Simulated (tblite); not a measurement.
## Run report: C3H6NO, geometry relaxation

- system: C3H6NO, multiplicity 2
- method: GFN2-xTB geometry optimisation, gas phase (tblite 0.8.0)

It belongs to a series of runs on one base structure; here: X = H replaced by CH=NMe.

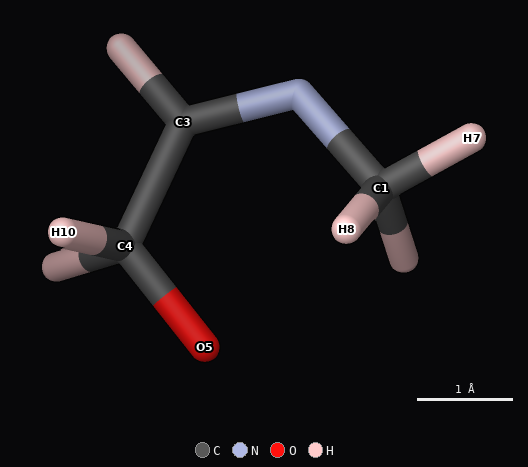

Figure 1. The starting structure (stick view, seen at a tilt; atoms are numbered from 1 in the order of the input).

## The input
```
{"job": {"kind": "relax", "xc": "GFN2-xTB", "basis": "xTB"}, "charge": 0, "multiplicity": 2}
C      1.510700    -0.093000    -0.077100
N      0.694500     0.773000     0.722400
C     -0.562100     0.653700     0.640200
C     -1.284200    -0.271700    -0.242600
O     -0.600200    -0.753900    -1.311200
H      1.475500     0.297500    -1.134000
H      2.562000     0.018600     0.295500
H      1.279800    -1.144800     0.026800
H     -1.173700     1.324200     1.268700
H     -1.716100    -1.075900     0.431500
H     -2.180700     0.274900    -0.646100
```

The first line tells a small driver script what to run in tblite; the rest is the geometry in Å.

Hardware: 1 CPU thread, shared host.

Launched with:
```bash
OMP_NUM_THREADS=1 python <driver script> task.json out
```

## What the program printed
```
step      E/eV     max force
  0    -444.77034    2.865
  1    -444.97753    1.551
  2    -445.00766    1.451
  3    -445.03832    0.423
  4    -445.05643    0.409
  5    -445.06516    0.364
  6    -445.06975    0.189
  7    -445.07167    0.152
  8    -445.07417    0.221
  9    -445.07745    0.276
 10    -445.08149    0.199
 11    -445.08521    0.143
 12    -445.08837    0.163
 13    -445.09130    0.238
 14    -445.09397    0.200
 15    -445.09592    0.129
 16    -445.09716    0.102
 17    -445.09799    0.104
 18    -445.09870    0.109
 19    -445.09942    0.087
 20    -445.10011    0.081
 21    -445.10076    0.067
 22    -445.10136    0.080
 23    -445.10189    0.092
 24    -445.10242    0.086
 25    -445.10311    0.077
 26    -445.10417    0.107
 27    -445.10571    0.131
 28    -445.10778    0.134
 29    -445.11027    0.159
 30    -445.11328    0.179
 31    -445.11742    0.266
 32    -445.12291    0.289
 33    -445.12841    0.231
 34    -445.13363    0.226
 35    -445.09720    1.232
 36    -445.14185    0.274
 37    -445.14615    0.232
 38    -445.15424    0.747
 39    -445.16476    0.166
 40    -445.16954    0.173
 41    -445.17112    0.634
 42    -445.18072    0.172
 43    -445.18538    0.162
 44    -445.19625    0.391
 45    -445.20613    0.281
 46    -445.21103    0.238
 47    -445.21977    0.243
 48    -445.22570    0.220
 49    -445.23076    0.216
 50    -445.24030    0.276
 51    -445.25038    0.335
 52    -445.26358    0.397
 53    -445.27757    0.324
 54    -445.29426    0.321
 55    -445.30759    0.326
 56    -445.32176    0.325
 57    -445.32201    0.473
 58    -445.33804    0.259
 59    -445.34313    0.185
 60    -445.34856    0.140
 61    -445.35092    0.377
 62    -445.35428    0.151
 63    -445.35653    0.112
 64    -445.35985    0.148
 65    -445.36280    0.161
 66    -445.36560    0.140
 67    -445.36728    0.105
 68    -445.36815    0.070
 69    -445.36854    0.050
 70    -445.36872    0.045
 71    -445.36884    0.027
 72    -445.36893    0.022
 73    -445.36899    0.016
 74    -445.36902    0.013
 75    -445.36904    0.012
 76    -445.36905    0.009
```

## Trajectory as extended XYZ (Å, eV, eV/Å), 10 of the 77 frames kept, from step=0 to step=76
```
11
Properties=species:S:1:pos:R:3:forces:R:3 step=0 energy=-444.77034
C     1.5107   -0.0930   -0.0771    1.3910   1.4730  -0.0190
N     0.6945    0.7730    0.7224   -1.2870  -1.1790  -0.5640
C    -0.5621    0.6537    0.6402    1.4090   1.8150   1.4130
C    -1.2842   -0.2717   -0.2426   -1.0290  -1.4500  -2.2460
O    -0.6002   -0.7539   -1.3112   -0.5220   0.2720   1.3760
H     1.4755    0.2975   -1.1340    0.0060  -0.7500   0.8640
H     2.5620    0.0186    0.2955   -0.5800   0.0500  -0.3540
H     1.2798   -1.1448    0.0268   -0.4230  -0.0880  -0.2530
H    -1.1737    1.3242    1.2687    0.2840  -0.4400  -0.3170
H    -1.7161   -1.0759    0.4315    0.4250   0.1890  -0.2210
H    -2.1807    0.2749   -0.6461    0.3270   0.1070   0.3190
11
Properties=species:S:1:pos:R:3:forces:R:3 step=8 energy=-445.07417
C     1.5604   -0.0615   -0.0581    0.0090  -0.0730  -0.0500
N     0.6777    0.7269    0.7200   -0.0670  -0.0280  -0.0540
C    -0.5572    0.6753    0.6475    0.2170  -0.0380  -0.0160
C    -1.3370   -0.2973   -0.3017   -0.0790  -0.0410   0.0170
O    -0.6232   -0.7849   -1.2727   -0.0770  -0.0250  -0.0660
H     1.4926    0.2400   -1.1069    0.0700   0.0330   0.0340
H     2.5839    0.0596    0.2987   -0.0730   0.0460   0.0330
H     1.2636   -1.1155   -0.0159    0.1270   0.0500   0.0260
H    -1.1663    1.3093    1.2698   -0.0660  -0.0020   0.0480
H    -1.6902   -1.0712    0.4277   -0.0840   0.0850   0.0240
H    -2.1989    0.3221   -0.6343    0.0240  -0.0060   0.0030
11
Properties=species:S:1:pos:R:3:forces:R:3 step=17 energy=-445.09799
C     1.6044   -0.0560   -0.0654    0.0010  -0.0210  -0.0030
N     0.6743    0.6979    0.6907    0.0040  -0.0020   0.0120
C    -0.5577    0.6434    0.6285    0.0990  -0.0140   0.0290
C    -1.3893   -0.2983   -0.3114   -0.0120   0.0110   0.0440
O    -0.7151   -0.8381   -1.2766    0.0060  -0.0230   0.0340
H     1.5699    0.2485   -1.1143    0.0100  -0.0100   0.0360
H     2.6013    0.1207    0.3412   -0.0230   0.0160  -0.0360
H     1.3694   -1.1235   -0.0198    0.0050   0.0490  -0.0330
H    -1.1621    1.2571    1.2784   -0.0140   0.0280   0.0130
H    -1.7720   -1.0204    0.4556   -0.0680  -0.0090  -0.0520
H    -2.2177    0.3714   -0.6331   -0.0080  -0.0260  -0.0450
11
Properties=species:S:1:pos:R:3:forces:R:3 step=25 energy=-445.10311
C     1.6152   -0.0499   -0.0690   -0.0320  -0.0110  -0.0080
N     0.6774    0.6888    0.6937   -0.0280  -0.0160  -0.0270
C    -0.5553    0.6319    0.6409    0.0430  -0.0290  -0.0320
C    -1.4019   -0.3043   -0.3027    0.0140   0.0270   0.0420
O    -0.7110   -0.8649   -1.2458   -0.0120  -0.0460   0.0360
H     1.5803    0.2614   -1.1159   -0.0160   0.0130   0.0400
H     2.6134    0.1359    0.3337   -0.0750  -0.0160  -0.0090
H     1.3875   -1.1198   -0.0370    0.0160   0.0550  -0.0150
H    -1.1518    1.2594    1.2877   -0.0100  -0.0370   0.0000
H    -1.8403   -1.0144    0.4448    0.0370   0.0310  -0.0080
H    -2.2080    0.3785   -0.6565    0.0620   0.0300  -0.0180
11
Properties=species:S:1:pos:R:3:forces:R:3 step=34 energy=-445.13363
C     1.5842   -0.0100   -0.1142    0.0620   0.0410   0.0430
N     0.6813    0.6818    0.7285   -0.0710  -0.1260  -0.0650
C    -0.5508    0.5891    0.7038   -0.0640  -0.0150  -0.0940
C    -1.3684   -0.3384   -0.2680    0.0640   0.0110   0.1210
O    -0.6422   -1.1118   -1.0154    0.0190   0.0130  -0.0950
H     1.5152    0.3978   -1.1262    0.1410   0.0010   0.0640
H     2.5875    0.1300    0.2873    0.0520  -0.0320  -0.0600
H     1.3516   -1.0834   -0.1759   -0.1390   0.1770  -0.0160
H    -1.1639    1.1971    1.3531    0.0210  -0.0510   0.0340
H    -2.0413   -0.9008    0.4164   -0.0980   0.1500   0.0760
H    -1.9477    0.4512   -0.8153    0.0130  -0.1700  -0.0100
11
Properties=species:S:1:pos:R:3:forces:R:3 step=42 energy=-445.18072
C     1.5643    0.0417   -0.1416    0.0130   0.0430  -0.0480
N     0.6842    0.6852    0.7551    0.0410   0.0440  -0.0460
C    -0.5478    0.5640    0.7368   -0.0680  -0.0140   0.0340
C    -1.3305   -0.3680   -0.2346   -0.0110   0.0090  -0.0860
O    -0.6114   -1.2932   -0.8084   -0.0810  -0.0620   0.0980
H     1.5217    0.5308   -1.1155    0.0900   0.1430  -0.0310
H     2.5857    0.0712    0.2305   -0.0280  -0.0470   0.1440
H     1.2232   -0.9938   -0.3057   -0.1090  -0.0600  -0.0480
H    -1.1852    1.1084    1.4188    0.1410   0.0720   0.0070
H    -2.1711   -0.7405    0.3898    0.0640  -0.1130  -0.0480
H    -1.7277    0.3968   -0.9512   -0.0530  -0.0150   0.0250
11
Properties=species:S:1:pos:R:3:forces:R:3 step=51 energy=-445.25038
C     1.5331    0.0769   -0.1828    0.0330   0.1360  -0.0100
N     0.6752    0.7336    0.7105    0.0420   0.1730   0.0620
C    -0.5589    0.5953    0.7484    0.0690  -0.2040   0.0380
C    -1.2980   -0.3985   -0.1954   -0.1220   0.0190  -0.0280
O    -0.5649   -1.3845   -0.6698    0.1540   0.0100   0.0470
H     1.6568    0.6821   -1.0855    0.0770  -0.0200   0.0640
H     2.5009   -0.0962    0.2824   -0.0180  -0.0770   0.0340
H     1.0300   -0.8827   -0.4772   -0.0860  -0.0480  -0.1130
H    -1.1302    1.1680    1.4738   -0.0290  -0.1560  -0.2950
H    -2.1688   -0.7730    0.3644   -0.0490   0.0200   0.2610
H    -1.6698    0.2817   -0.9949   -0.0710   0.1460  -0.0610
11
Properties=species:S:1:pos:R:3:forces:R:3 step=59 energy=-445.34313
C     1.5589    0.0826   -0.1942    0.0320   0.0630   0.0000
N     0.6669    0.8379    0.5821    0.0930  -0.0280   0.1570
C    -0.5539    0.6291    0.6753   -0.0460   0.0540  -0.1160
C    -1.3176   -0.4174   -0.1604    0.0010  -0.1200  -0.0630
O    -0.5521   -1.2925   -0.7936   -0.1490   0.0510   0.0350
H     2.0020    0.6893   -0.9888   -0.0580  -0.0250   0.1420
H     2.3426   -0.3172    0.4545   -0.0670  -0.0060  -0.1270
H     0.9437   -0.7570   -0.6524    0.0660   0.0060  -0.0150
H    -1.1595    1.2241    1.3448    0.0290   0.0580  -0.0830
H    -2.0094   -0.8997    0.5656    0.0730   0.0450  -0.0780
H    -1.9162    0.2233   -0.8590    0.0250  -0.0990   0.1470
11
Properties=species:S:1:pos:R:3:forces:R:3 step=68 energy=-445.36815
C     1.5703    0.0652   -0.1739   -0.0670   0.0040  -0.0200
N     0.6732    0.8450    0.5717   -0.0050   0.0030   0.0120
C    -0.5558    0.6716    0.6163   -0.0130  -0.0180   0.0240
C    -1.3230   -0.4261   -0.1516   -0.0030  -0.0050  -0.0350
O    -0.5835   -1.2162   -0.9052    0.0110   0.0130   0.0260
H     2.0982    0.6874   -0.8957    0.0240   0.0060   0.0320
H     2.2774   -0.4256    0.4928    0.0400   0.0140  -0.0050
H     0.9511   -0.7101   -0.7177   -0.0070  -0.0440  -0.0180
H    -1.1711    1.3204    1.2237    0.0190  -0.0050  -0.0070
H    -1.8687   -0.9729    0.6500    0.0310   0.0310   0.0080
H    -2.0626    0.1640   -0.7365   -0.0310   0.0010  -0.0180
11
Properties=species:S:1:pos:R:3:forces:R:3 step=76 energy=-445.36905
C     1.5690    0.0630   -0.1746   -0.0080   0.0000   0.0030
N     0.6722    0.8388    0.5752    0.0030   0.0020   0.0060
C    -0.5574    0.6705    0.6163    0.0000  -0.0010  -0.0010
C    -1.3259   -0.4236   -0.1554    0.0020  -0.0010  -0.0040
O    -0.5852   -1.2169   -0.9031    0.0000  -0.0040   0.0000
H     2.0963    0.6920   -0.8909   -0.0030   0.0010  -0.0050
H     2.2859   -0.4201    0.4884    0.0060  -0.0040   0.0050
H     0.9555   -0.7181   -0.7179    0.0000   0.0060  -0.0010
H    -1.1701    1.3191    1.2260    0.0060  -0.0020  -0.0030
H    -1.8674   -0.9646    0.6524    0.0000   0.0010   0.0030
H    -2.0676    0.1627   -0.7423   -0.0050   0.0010  -0.0030
```

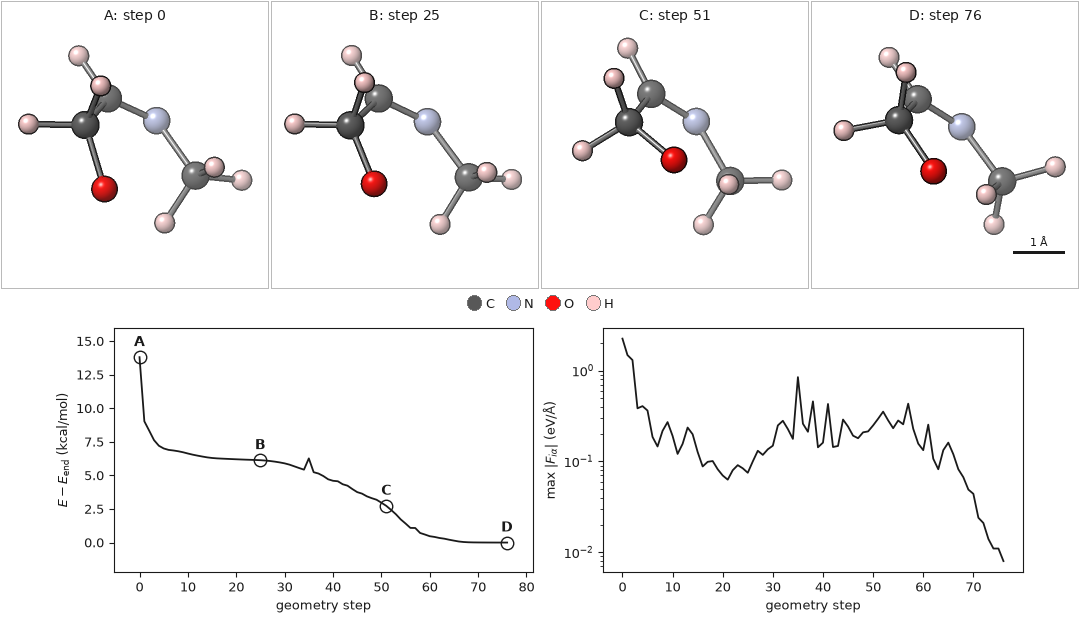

Figure 2. Frames of the relaxation (ball-and-stick view, seen at a tilt) above the curves, on which the letters mark them (steps are counted from 0).

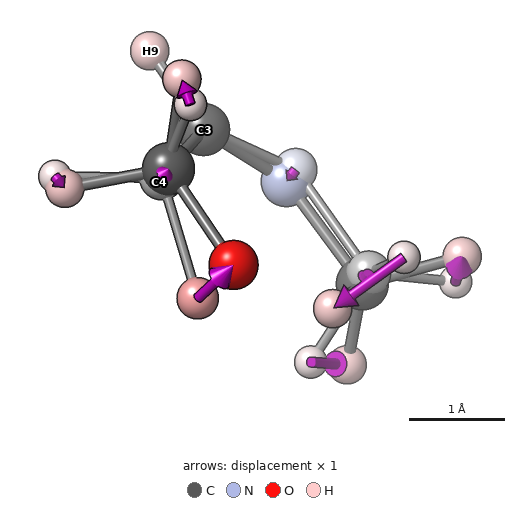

Figure 3. Start (faint) and end (solid) with the displacements as pink arrows, at true length (ball-and-stick view, seen at a tilt). The two geometries are laid on each other by the best rigid fit. After 76 geometry steps the energy has fallen by 13.8 kcal/mol. The largest force component goes from 2.2 to 0.008 eV/Å. The atom that moves furthest after the best rigid fit is H8 (0.93 Å). Largest moves by element: H 0.93 Å, O 0.61 Å, C 0.19 Å, N 0.16 Å. Distances before and after: C3–C4 1.469 → 1.544 Å, C1–H8 1.082 → 1.132 Å, C4–O5 1.357 → 1.318 Å, C1–H6 1.127 → 1.089 Å. Among the angles that change: N2–C1–H8 114.3° → 107.0°, C1–N2–C3 118.2° → 125.1°, O5–C4–H11 107.0° → 113.1°. (Atoms are counted from 1 in the order of the input.)

## Summary

- outcome: converged
- total energy: −445.3691 eV
- peak memory: 0.17 GiB

Time and hardware: the GFN2-xTB geometry optimisation behind this (11 atoms in its input) took 0.28 s of wall time on one thread of Arm Neoverse V1. The machine was shared with other jobs.
